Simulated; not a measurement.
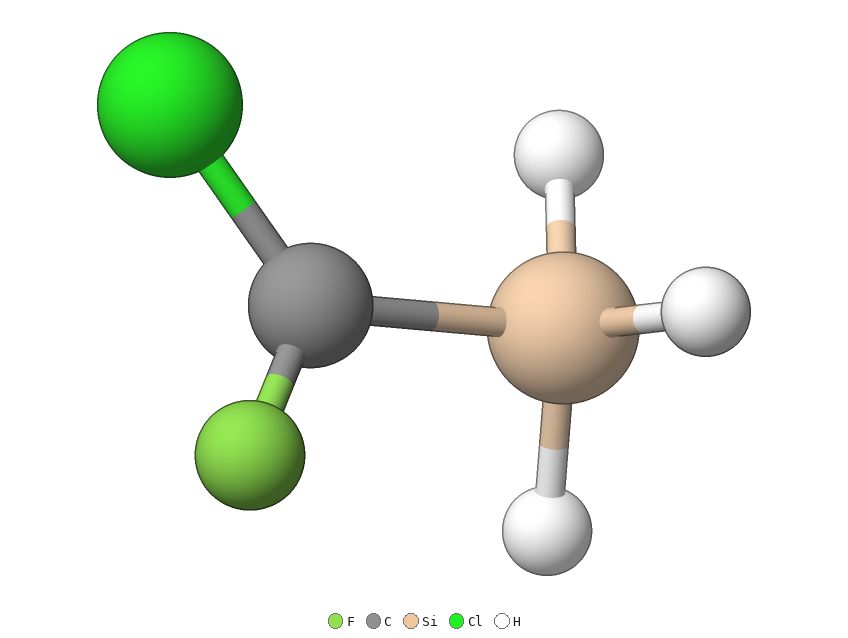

The species has charge +1 and is a spin singlet. The geometry was computed by an optimisation with PBE0-D4/def2-TZVP. No frequency run is at hand to confirm it as a minimum. Method: RKS PBE0-D4/def2-TZVPP.

Question: What is the HOMO energy (Kohn–Sham orbital)?

Answer: −15.50 eV.

Question: Give the dispersion correction at this level.

Answer: −10.0 kJ/mol.

Question: Give the LUMO energy (Kohn–Sham orbital) at this level.

Answer: −9.70 eV.

The PBE0-D4/def2-TZVPP run behind this (7 atoms in its input) took 3.4 s (wall time) on 2 threads of Arm Neoverse V1. The host was shared with other jobs. The program was a development build.
